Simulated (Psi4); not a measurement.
# TlF (SMILES [F][Tl]) at HF/def2-QZVPD (density fitting, core potential, sweep point 6)

What is the vertical electron affinity of TlF at HF/def2-QZVPD (density fitting, core potential, sweep point 6)? 

The calculation is run with Psi4 1.11.

### Step 1. The structure to begin with

TlF has 2 atoms, charge 0, and is taken as a singlet. As SMILES, `[F][Tl]`. Geometry: the measured bond length.

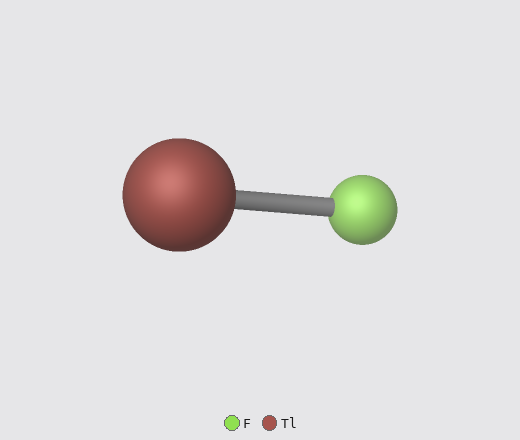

Viewed from a chosen angle; fluorine green, thallium brown.

### Step 2. The energy at HF/def2-QZVPD (density fitting, core potential, sweep point 6)

The input, job.inp:

```
memory 1600 mb

molecule {
  0 1
  F      0.00000000     0.00000000     0.00000000
  Tl     0.00000000     0.00000000     3.93901694
  units bohr
  symmetry c1
}

set reference rhf
set puream true
set scf_type df

e, wfn = energy("scf/def2-QZVPD", return_wfn=True)
```

Run with:

```sh
$ psi4 job.inp job.out -n 1
```

job.out:

```text
[...]
    !!!  WARNING: ECP capability is in beta. Please check occupations closely.  !!!
[...]
  Running in c1 symmetry.
[...]
  Nuclear repulsion =   47.981514900517290
[...]
  Multiplicity = 1
[...]
  Nalpha       = 15
  Nbeta        = 15
[...]
    Number of basis functions: 154
[...]
   @DF-RHF iter   1:  -270.91698486984001   -1.38119e+00   3.83440e-03 DIIS/ADIIS
[...]
   @DF-RHF iter   8:  -271.04951758938148   -7.04680e-08   5.68448e-07 DIIS
[...]
    Orbital Energies [Eh]
    ---------------------
    Doubly Occupied:
       1A    -26.156498     2A     -5.654706     3A     -3.482956
       4A     -3.482956     5A     -3.475537     6A     -1.425894
       7A     -0.860236     8A     -0.860236     9A     -0.855428
      10A     -0.853570    11A     -0.853570    12A     -0.562016
      13A     -0.514499    14A     -0.514499    15A     -0.387859
[...]
  @DF-RHF Final Energy:  -271.04951758938148
   => Energetics <=
    Nuclear Repulsion Energy =             47.9815149005172898
    One-Electron Energy =                -538.1810059999993427
    Two-Electron Energy =                 219.1499735101005513
    Total Energy =                       -271.0495175893814803
[...]
 Multipole Moments:
 ------------------------------------------------------------------------------------
     Multipole            Electronic (a.u.)      Nuclear  (a.u.)        Total (a.u.)
 ------------------------------------------------------------------------------------
 L = 1.  Multiply by 2.5417464519 to convert [e a0] to [Debye]
 Dipole X            :          0.0000008            0.0000000            0.0000008
 Dipole Y            :          0.0000001            0.0000000            0.0000001
 Dipole Z            :         27.1166189          -25.4273878            1.6892311
 Magnitude           :                                                    1.6892311
[...]
```

It took 6 s on 1 thread of AMD EPYC 7R43 (Zen 3), shared host; peak memory 0.31 GiB.

### Step 3. The doublet anion at the same level

The input, job.dat:

```
memory 1600 mb

molecule {
  -1 2
  F      0.00000000     0.00000000     0.00000000
  Tl     0.00000000     0.00000000     3.93901694
  units au
  symmetry c1
}

set {
  reference uhf
  puream true
  scf_type df
  maxiter 150
}

energy("scf/def2-QZVPD")
```

Run with:

```sh
$ psi4 job.dat job.out -n 1
```

job.out:

```text
[...]
    !!!  WARNING: ECP capability is in beta. Please check occupations closely.  !!!
[...]
  Running in c1 symmetry.
[...]
  Nuclear repulsion =   47.981514900517290
[...]
  Multiplicity = 2
[...]
  Nalpha       = 16
  Nbeta        = 15
[...]
    Number of basis functions: 154
[...]
   @DF-UHF iter   1:  -270.83161924761896   -1.29582e+00   4.23776e-03 DIIS/ADIIS
[...]
   @DF-UHF iter  10:  -271.03963045755256   -4.03604e-07   8.61081e-07 DIIS
[...]
   @S^2 Observed:                7.607655556E-01
[...]
    Orbital Energies [Eh]
    ---------------------
    Alpha Occupied:
       1A    -25.987208     2A     -5.449845     3A     -3.278647
       4A     -3.275889     5A     -3.272261     6A     -1.259566
       7A     -0.656815     8A     -0.653363     9A     -0.652486
      10A     -0.651755    11A     -0.647970    12A     -0.389709
      13A     -0.355046    14A     -0.347764    15A     -0.211818
      16A      0.002866
    Alpha Virtual:
      17A      0.135985    18A      0.150631    19A      0.168643
      20A      0.180405    21A      0.180428    22A      0.183899
      23A      0.184780    24A      0.191369    25A      0.218346
[...]
  @DF-UHF Final Energy:  -271.03963045755256
   => Energetics <=
    Nuclear Repulsion Energy =             47.9815149005172898
    One-Electron Energy =                -543.9099340047373516
    Two-Electron Energy =                 224.8887886466674502
    Total Energy =                       -271.0396304575525619
  UHF NO Occupations:
  HONO-2 :   14  A 1.9999396
  HONO-1 :   15  A 1.9948036
[...]
 Multipole Moments:
 ------------------------------------------------------------------------------------
     Multipole            Electronic (a.u.)      Nuclear  (a.u.)        Total (a.u.)
 ------------------------------------------------------------------------------------
 L = 1.  Multiply by 2.5417464519 to convert [e a0] to [Debye]
 Dipole X            :          0.0013484            0.0000000            0.0013484
 Dipole Y            :         -0.0002742            0.0000000           -0.0002742
 Dipole Z            :         26.2243585          -25.4273878            0.7969708
 Magnitude           :                                                    0.7969720
[...]
```

Run time: 6.9 s. Hardware: 1 thread of AMD EPYC 7R43 (Zen 3), shared host; peak memory 0.31 GiB.

### Step 4. Outcome

Level: HF/def2-QZVPD (density fitting, core potential, sweep point 6).

```
                                         quantity          value
                        singlet TlF: total energy  -271.04952 Eh
                       singlet TlF: dipole moment         4.29 D
                         singlet TlF: HOMO energy      -10.55 eV
                         singlet TlF: LUMO energy        0.42 eV
                       singlet TlF: HOMO–LUMO gap       10.98 eV
                      doublet anion: total energy  -271.03963 Eh
doublet anion: HOMO energy (highest over α and β)        0.08 eV
 doublet anion: LUMO energy (lowest over α and β)        3.70 eV
                              doublet anion: ⟨S²⟩          0.761
vertical electron affinity (to the doublet anion)      -0.269 eV
```

**Reading.** The anion lies 0.27 eV (26.0 kJ/mol) above the neutral: the electron isn't bound at this level, and such a value depends on the basis. Hartree–Fock misses the correlation that binds many anions. The HOMO (doublet anion) lies at positive energy, 0.08 eV: the electron is unbound at this level or held by a compact basis; values depend on the basis.
